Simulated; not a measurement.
# WS2 in MoS2: predicting the transmission of electrons through a thicker layer

How it was computed: unnamed code, plane waves with PAW datasets, PBE. A layer of WS2 (2H layers) is set into MoS2 (2H layers), which serves as both leads, on a net of side 3.17 Å (strains of 0.0 % for the lead and 0.0 % for the layer, against typed lattice constants near PBE's), with spacings from relaxations of each crystal under D3(BJ); the joins are as laid, not relaxed. T is the transmission of one spin for electrons 0.15 eV into the lead's conduction band (from the first grid energy with a channel), at one wavevector off the zone centre across the current, summed over the channels open there; d is the cell's length less the lead's stretch. The conduction offset, layer less lead, is +0.25 eV between the band edges, whatever their valley.

The runs shown:

```
  stack (planes)  d (Å)        T
 MoS2 24 / WS2 6  12.12    0.261
MoS2 24 / WS2 12  24.24   0.0361
MoS2 24 / WS2 18  36.37  5.35e−3
MoS2 24 / WS2 24  48.49  8.69e−4
```

**Question.** A further stack, MoS2 24 / WS2 30, has d = 60.62 Å. Fit T ∝ exp(−βd) to the rows shown and predict its T.

Working: Take y = ln T: −1.34, −3.32, −5.23 and −7.05. The means are d = 30.30 Å and y = −4.24; Σ(Δd Δy) = −115.33 and Σ(Δd)² = 734.96, so the slope is −0.157 Å⁻¹ (β = 0.157 Å⁻¹). At d = 60.62 Å, y = −4.24 − 0.157 × 30.31 = −8.99, or T = 1.24e−4.

**The withheld run.** The run gave T = 1.52e−4. The prediction is 0.816 times that, too low by 18 %. Step by step the slopes are 0.16, 0.16, 0.15 and 0.14 Å⁻¹. How much of this is a real bend and how much error of the rows wasn't traced.

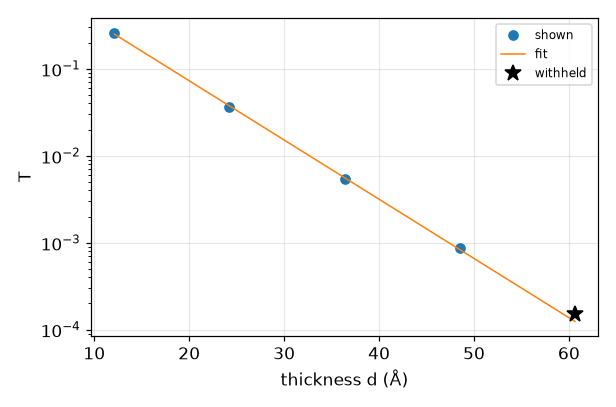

Fit and withheld run.

Caveats: The energy is tied to a grid of 0.05 eV, and to each cell's own Fermi level, so its depth in the band drifts by up to a step between stacks, which bends ln T. Semilocal functionals make gaps too small, often by an eV or more, which enters masses, offsets and β. No spin-orbit coupling. Series are chosen for lead steps under 40 meV (30 for wells), a barrier that blocks and a steady trend in the rows shown; the data set holds 236 series of this kind, and not all pass.

Wall times in the study that this comes from, which may hold more runs than are used here, all on 8 threads of Intel Xeon at 2.70GHz, shared host:

| run | level | formula | atoms | k-mesh | cutoff | wall time |
| --- | --- | --- | --- | --- | --- | --- |
| cell relaxation | PBE+D3(BJ) | MoS2 | 6 | 8×8×2 | 420 eV | 3.5 s |
| SCF and bands | PBE | MoS2 | 6 | 12×12×2 | 420 eV | 3 s |
| cell relaxation | PBE+D3(BJ) | WS2 | 6 | 8×8×2 | 420 eV | 3.7 s |
| SCF and bands | PBE | WS2 | 6 | 12×12×2 | 420 eV | 3.2 s |
| SCF and transmission | PBE | Mo4WS10 | 30 | 12×12×1 | 420 eV | 20 s |
| SCF and transmission | PBE | Mo2WS6 | 36 | 12×12×1 | 420 eV | 29 s |
| SCF and transmission | PBE | Mo4W3S14 | 42 | 12×12×1 | 420 eV | 48 s |
| SCF and transmission | PBE | MoWS4 | 48 | 12×12×1 | 420 eV | 56 s |
| SCF, transmission and DOS | PBE | Mo4W5S18 | 54 | 12×12×1 | 420 eV | 81 s |
| align-bands (post-processing) | PBE | Mo4W5S18 | 54 | – | – | 12 s |
| relaxation of atoms | PBE+D3(BJ) | Mo4W5S18 | 54 | 12×12×1 | 420 eV | 78 s |
| SCF and transmission | PBE | Mo4W5S18 | 54 | 12×12×1 | 420 eV | 67 s |

[Logs are printed without paths, hosts, clocks, repeated set-up lines and the standing remarks that a program may print on its own settings, such as how far it seeks lower states.]
